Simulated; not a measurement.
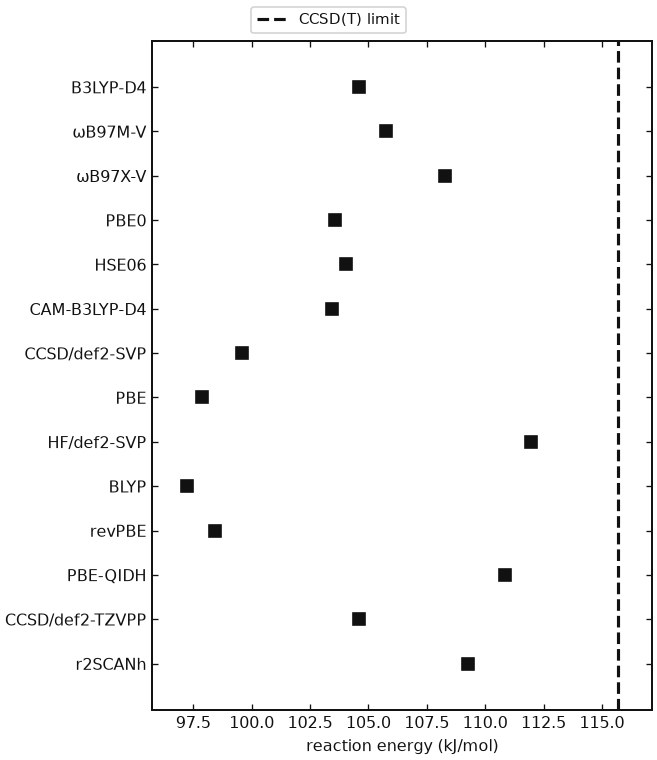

Electronic reaction energy of C₂H₆ClNZn (C[N](C)[Zn][Cl]) + H₂ ([H][H]) → C₂H₇NZn (C[N](C)[ZnH]) + HCl (Cl) (SMILES in brackets) at several levels (functionals in def2-TZVPP unless a basis is named), isolated molecules at PBE0-D4 triple-zeta geometries, minima by their frequencies, no zero-point or thermal terms. The line is frozen-core CCSD(T) at the basis limit (MP2 extrapolated from triple and quadruple zeta, plus CCSD(T) less MP2 in a smaller set). Choice of cores on heavy atoms: Zn/Cu 3s3p. PBE-QIDH holds a correlation term that converges slowly with the basis, so part of the distance to the limit is basis error. No dispersion term is added to PBE0, HSE06, PBE, BLYP, revPBE, PBE-QIDH and r2SCANh. The distance of CCSD/def2-SVP, HF/def2-SVP and CCSD/def2-TZVPP to the limit includes basis error. The limit lies 10.8 kJ/mol from CCSD(T)/def2-TZVPP, so the line itself is uncertain by a part of that.

**What do zero-point energy and temperature add?**

Zero-point change 5.0 kJ/mol; at 298.15 K and 1 bar the CCSD(T) limit plus thermal terms gives an enthalpy of reaction of 117.0 and a free energy of 113.3 kJ/mol (harmonic PBE0-D4 modes, ideal gas).

**Give the values.**

```csv
level,kJ/mol,less CCSD(T) limit
B3LYP-D4,104.6,−11.1
ωB97M-V,105.7,−9.9
ωB97X-V,108.3,−7.4
PBE0,103.6,−12.1
HSE06,104.0,−11.6
CAM-B3LYP-D4,103.5,−12.2
CCSD/def2-SVP,99.6,−16.1
PBE,97.9,−17.8
HF/def2-SVP,112.0,−3.7
BLYP,97.2,−18.5
revPBE,98.4,−17.3
PBE-QIDH,110.8,−4.8
CCSD/def2-TZVPP,104.6,−11.1
r2SCANh,109.3,−6.4
CCSD(T) limit,115.7,0.0
```

Caveats: no scalar relativity up to krypton; one conformer of each flexible molecule.
